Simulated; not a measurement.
# Geometry relaxation of CH3BClNO

System: CH3BClNO.
Method: UKS BHLYP-D4/STO-3G.

It belongs to a series of runs on one base structure; here: end point A relaxed.

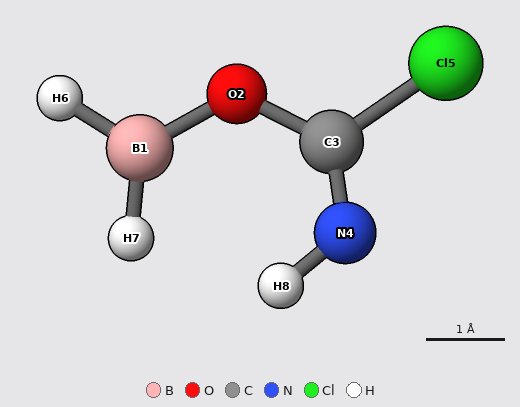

The structure as given in the input (ball-and-stick view, seen at a tilt; atoms are numbered from 1 in the order of the input). Bond lengths as drawn: B–H 1.17 to 1.25 Å, B–O 1.44 Å, C–Cl 1.78 Å, C–N 1.24 Å, C–O 1.39 Å and H–N 1.07 Å.

Input file:
```yaml
crystal:
  periodic: [false, false, false]
  atoms:
    - { symbol: B, position_ang: [-0.8225, 1.0404, 0.4436] }
    - { symbol: O, position_ang: [0.5134, 0.7436, -0.0011] }
    - { symbol: C, position_ang: [0.946, -0.516, -0.4122] }
    - { symbol: "N", position_ang: [0.3569, -1.5914, -0.2532] }
    - { symbol: Cl, position_ang: [2.5777, -0.6426, -1.1225] }
    - { symbol: H, position_ang: [-1.1198, 2.2092, 0.7542] }
    - { symbol: H, position_ang: [-1.7318, 0.3132, 0.3631] }
    - { symbol: H, position_ang: [-0.6278, -1.6135, 0.1723] }
magnetization:
  spin_polarized: true
basis:
  gaussian: { orbitals: STO-3G }
hamiltonian:
  xc: bhlyp
  dispersion: d4
relax:
  f_tol: 0.02
  max_steps: 50
```

Hardware: 1 CPU thread, shared host.

Run as:
```bash
dft run input.yaml --threads 1 --pin off --max-ram 2048MiB --backend cpu --events-out ev --progress --plain --runs-dir out
```

What the program printed:
```
Error: YAML parse error: error: line 17 column 7: hamiltonian.xc: unknown variant `bhlyp`, expected one of `lda`, `lda-pw`, `pw92`, `pbe`, `pbesol`, `rpbe`, `revpbe`, `blyp`, `pbe0`, `revpbe0`, `b3lyp`, `b3lyp5`, `hse06`, `wpbeh`, `hiss`, `lc_wpbe`, `cam_b3lyp`, `hf`, `r2scan`, `r2scanh`, `r2scan0`, `r2scan50`
  --> <input>:17:7
   |
15 |   gaussian: { orbitals: STO-3G }
16 | hamiltonian:
17 |   xc: bhlyp
   |       ^ hamiltonian.xc: unknown variant `bhlyp`, expected one of `lda`, `lda-pw`, `pw92`, `pbe`, `pbesol`, `rpbe`, `revpbe`, `blyp`, `pbe0`, `revpbe0`, `b3lyp`, `b3lyp5`, `hse06`, `wpbeh`, `hiss`, `lc_wpbe`, `cam_b3lyp`, `hf`, `r2scan`, `r2scanh`, `r2scan0`, `r2scan50`
18 |   dispersion: d4
19 | relax:
   |
```

What the run reported:

```csv
quantity,value
outcome,refused by the program
```

What went wrong:

The program refused the input: “YAML parse error: error: line 17 column 7: hamiltonian.xc: unknown variant `bhlyp`, expected one of `lda`, `lda-pw`, `pw92`, `pbe`, `pbesol`, `rpbe`, `revpbe`, `blyp`, `pbe0`, `revpbe0`, `b3lyp`, `b3lyp5`, `hse06`, `wpbeh`, `hiss`, `lc_wpbe`, `cam_b3lyp`, `hf`, `r2scan`, `r2scanh`, `r2scan0`, `r2scan50` --> …”

Cost: the BHLYP-D4/STO-3G relaxation behind this (8 atoms in its input) lasted 0.01 s of wall time on one thread (processor not recorded). The program was a development build.
